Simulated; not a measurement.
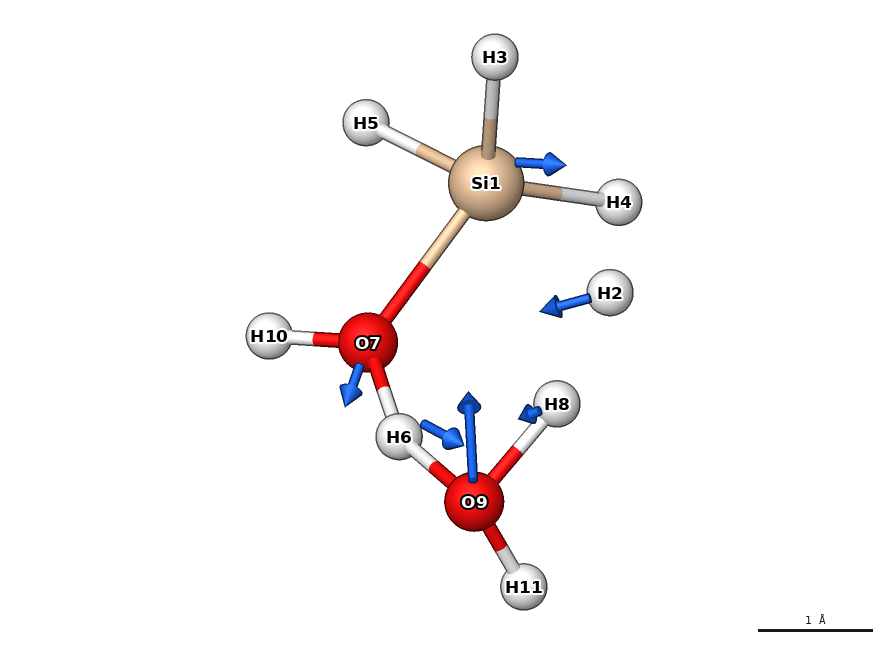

Arrows show the forces on the atoms, 0.8 Å of arrow for 1 eV/Å; forces under a tenth of the largest aren't drawn. Level of theory: PBE0-D4/def2-SVP.

> On which atom is the force largest, and how large is it?

On O9: 1.26 eV/Å.

> Which bond do the forces act along most?

H6–O9, now 1.239 Å: the forces pull its atoms together, so a first step downhill shortens it.

List the force components in the frame of the picture (x right, y up, z towards the viewer), in eV/Å.

| atom | Fx | Fy | Fz |
| --- | --- | --- | --- |
| Si1 | 0.55 | −0.03 | 0.33 |
| H2 | −0.56 | −0.15 | −0.15 |
| H3 | 0.00 | −0.01 | 0.00 |
| H4 | 0.00 | 0.01 | 0.00 |
| H5 | 0.01 | 0.01 | 0.00 |
| H6 | 0.45 | −0.24 | 0.46 |
| O7 | −0.17 | −0.47 | 0.25 |
| H8 | −0.24 | −0.09 | −0.14 |
| O9 | −0.05 | 0.99 | −0.78 |
| H10 | 0.02 | −0.01 | 0.02 |
| H11 | 0.00 | 0.00 | 0.01 |

Cost: the PBE0-D4/def2-SVP run behind this (11 atoms in its input) needed 1.7 min of wall time on 4 threads of AMD EPYC. The command was `dft run in.yaml --threads 4 --pin off --events-out ev --progress --plain --max-ram 9574MiB`. The host was shared with other jobs. The program was a development build.
